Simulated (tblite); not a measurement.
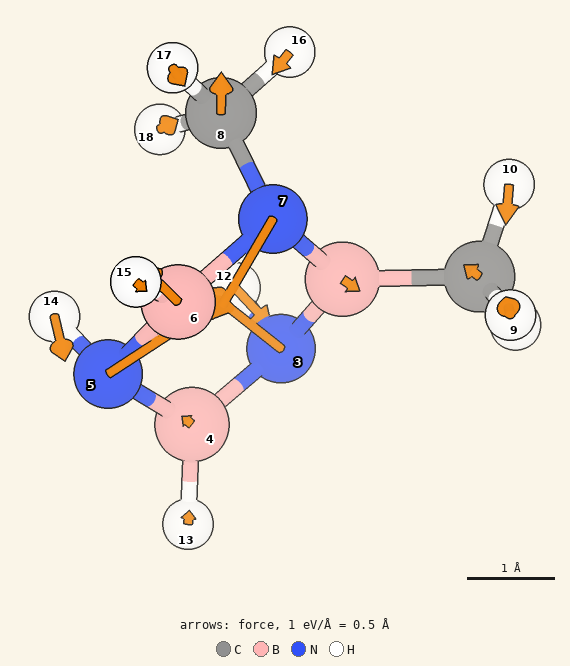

Starting geometry of C2H10B3N3 (charge +1, multiplicity 2) with the computed forces as orange arrows. The picture is a ball-and-stick view, seen at a tilt.

Method: GFN2-xTB geometry optimisation, gas phase in tblite 0.8.0. 

**Is this structure relaxed? If not, where do the atoms go?**

It isn't relaxed: the largest force vector, on an N atom, is 3.39 eV/Å. The final displacements follow the starting forces only in part (cosine between the two patterns 0.31). The largest move after the best rigid fit is that of an H atom, 1.93 Å. By element the largest moves are H 1.93 Å, C 0.72 Å, B 0.71 Å, N 0.51 Å. Near-neighbour distances that change, for instance: B–N 1.536 → 1.416 Å, B–N 1.540 → 1.442 Å, B–N 1.512 → 1.414 Å, H–N 1.051 → 1.010 Å. Among the angles between lasting bonds that change: B–N–B 108.1° → 123.4°, B–N–B 107.6° → 120.7°, B–N–H 106.0° → 119.0°. Among other motions, torsion angles change about B–C by about 30°. Over 159 geometry steps the energy falls by 4.294 eV. The run took 0.84 s on 1 thread of Arm Neoverse V2, with other jobs on the host.
